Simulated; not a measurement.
# CF$_{3}$ (charge +1): single-point calculation

CF$_{3}$, charge +1, multiplicity 3, computed with UKS B2PLYP/def2-TZVPP.

The geometry comes from this level: PBE0-D4/def2-TZVPP.

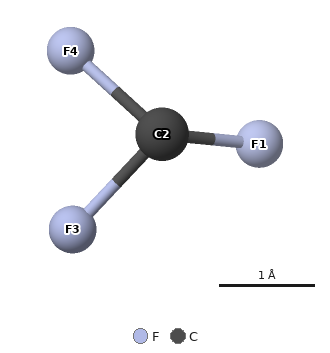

Figure 1. The input geometry (ball-and-stick view, seen at a tilt; atoms are numbered from 1 in the order of the input). Bond lengths as drawn: C–F 1.24 to 1.38 Å.

**Input file**
```yaml
crystal:
  periodic: [false, false, false]
  atoms:
    - { symbol: F, position_ang: [-0.63996325, 1.12420959, -0.04175058] }
    - { symbol: C, position_ang: [-0.22018203, 0.00600127, -0.36353827] }
    - { symbol: F, position_ang: [-0.33190198, -0.98772675, 0.59426945] }
    - { symbol: F, position_ang: [1.15046727, -0.17668411, -0.2903806] }
magnetization:
  spin_polarized: true
  initial_magnetization: 2
total_charge: 1
basis:
  gaussian: { orbitals: def2-TZVPP }
hamiltonian:
  xc: { name: B2PLYP }
```

Launch command:
```bash
dft run input.yaml --threads 2 --pin off --max-ram 5120MiB --backend cpu --events-out ev --progress --plain --runs-dir out
```

**What the program printed**
```
Engine: dft, x86_64-unknown-linux-gnu
Functional definition: B2PLYP
  parameter a = 0.53
  parameter c = 0.27
  exchange = (1 - a)*b88_x + a*exact_x
  correlation = (1 - c)*lyp_c + c*(mp2_os + mp2_ss)
838 factors; integrals over basis functions are off by at most 9.4e-4 eV
mean field evaluation 1: about -9158.1383 eV, gradient 3.6e1 eV
mean field evaluation 2: about -9158.2441 eV, gradient 3.6e1 eV
mean field evaluation 4: about -9161.6323 eV, gradient 3.8e0 eV
mean field evaluation 8: about -9161.7105 eV, gradient 5.7e-1 eV
mean field evaluation 16: about -9161.7147 eV, gradient 1.8e-2 eV
mean field evaluation 32: about -9161.7148 eV, gradient 2.6e-5 eV
mean field -9161.71477083 eV, -336.6868077946 hartree, gradient 4.7e-6 eV, S^2 2.017201; 4 other end points of the search recorded, 0 dependent functions left out
4 core orbitals not correlated: weight in the atoms' cores, before any rotation towards them, 1.000 or more for the frozen orbitals, at most 0.000 for the correlated occupied ones
reference -9161.71486568 eV, -336.6868112805 hartree; 13, 11 occupied and 107, 109 virtual orbitals, 838 factors
second order -28.01589168 eV of doubles, -0.00000000 eV of singles
Total energy: -9169.27915644 eV, -336.9647938384 hartree
```

**Summary**

```tsv
quantity	value
outcome	converged
total energy	−9169.2792 eV
mean-field energy	−9161.7149 eV
⟨S²⟩	2.017
SCF solution under orbital rotations	stable
hardware	2 threads of Oxide Virtual Turin-like (Zen 5), 32 GiB of memory available, shared host
wall time	5.4 s (CPU time 9.4 s)
peak memory	0.25 GiB
```
